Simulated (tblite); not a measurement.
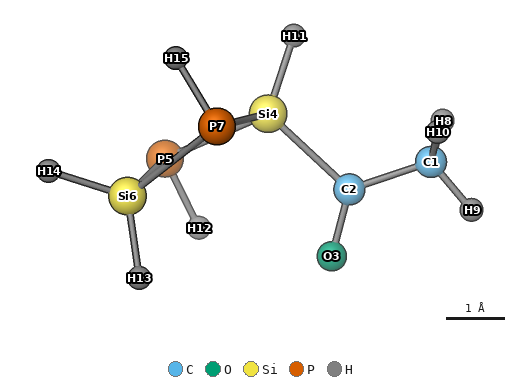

The input geometry (ball-and-stick view, seen at a tilt; atoms are numbered from 1 in the order of the input). Bond lengths as drawn: C–C 1.50 Å, C–H 1.09 Å, C–O 1.21 Å, C–Si 1.93 Å, H–P 1.38 Å, H–Si 1.46 to 1.47 Å and P–Si 2.26 to 2.28 Å.

## Frequency calculation, with input and output: C2H8OP2Si2

- system: C2H8OP2Si2
- method: GFN2-xTB harmonic vibrations, gas phase (tblite 0.8.0)

It belongs to a series of runs on one base structure; here: H on Si replaced by COCH3.

The program's output:
```
mode    cm-1     km/mol
  1      19.7      4.50
  2      32.9      2.52
  3      77.3      2.85
  4     102.6      4.18
  5     124.3      0.72
  6     197.0      2.39
  7     272.2      2.65
  8     388.7     46.82
  9     395.7      3.94
 10     411.6     28.97
 11     422.3      7.01
 12     431.0     62.55
 13     447.5      7.13
 14     465.8      5.76
 15     481.1      5.74
 16     499.5      6.63
 17     562.3    106.86
 18     605.0    485.65
 19     625.6      2.70
 20     642.3     19.42
 21     674.4     11.99
 22     682.7     73.08
 23     723.0     19.82
 24     735.4    227.12
 25     954.5      0.20
 26     969.7      2.74
 27    1131.8    135.16
 28    1357.9     35.28
 29    1445.1      9.43
 30    1446.8     16.06
 31    1724.4    186.07
 32    2212.4    219.33
 33    2245.2    123.88
 34    2270.5    128.03
 35    2307.4    194.05
 36    2348.0    102.63
 37    3020.9      6.93
 38    3026.8      0.79
 39    3037.0     18.66
```

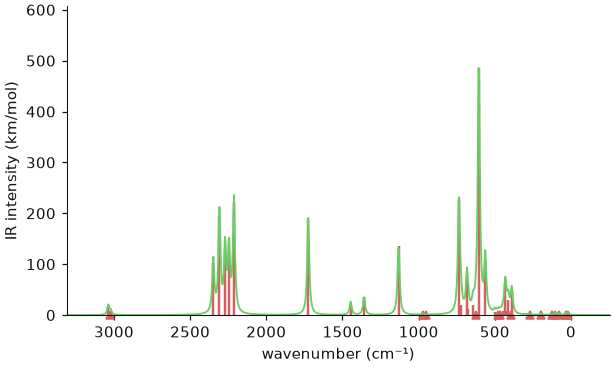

Harmonic infrared spectrum, unscaled: sticks (degenerate modes added up, dark ones marked on the axis) with a Lorentzian envelope of 16 cm⁻¹ full width, scaled to the tallest stick. 39 modes from 20 to 3037 cm⁻¹, none imaginary. The strongest line is at 605 cm⁻¹ (486 km/mol).

This output came from the following input.

Input file:
```
{"job": {"kind": "ir", "xc": "GFN2-xTB", "basis": "xTB"}, "charge": 0, "multiplicity": 1}
C      2.659855    -0.559769     0.397581
C      1.193208    -0.802711     0.226431
O      0.624957    -1.782439     0.646586
Si     0.156569     0.540382    -0.688147
P     -1.635710    -0.478670    -1.618745
Si    -2.643889     0.281197     0.265520
P     -0.972582     1.684474     0.916625
H      3.117647    -0.466975    -0.584976
H      3.130668    -1.367993     0.953207
H      2.799692     0.384647     0.919638
H      0.962538     1.363780    -1.594707
H     -1.335423    -1.737346    -1.138158
H     -2.837432    -0.726958     1.303552
H     -3.878777     0.994688    -0.057679
H     -1.345736     2.681684     0.031360
```

The first line tells a small driver script what to run in tblite; the rest is the geometry in Å.

Launched with:
```bash
OMP_NUM_THREADS=1 python <driver script> task.json out
```

Summary:

```json
{"quantity": "outcome", "value": "converged"}
{"quantity": "total energy", "value": "−568.4703 eV"}
{"quantity": "zero-point energy", "value": "56.4940 kcal/mol"}
{"quantity": "hardware", "value": "1 CPU thread, shared host"}
{"quantity": "wall time", "value": "0.75 s"}
{"quantity": "peak memory", "value": "0.17 GiB"}
```

Hardware used: one thread of Arm Neoverse V1. The machine was shared with other jobs.
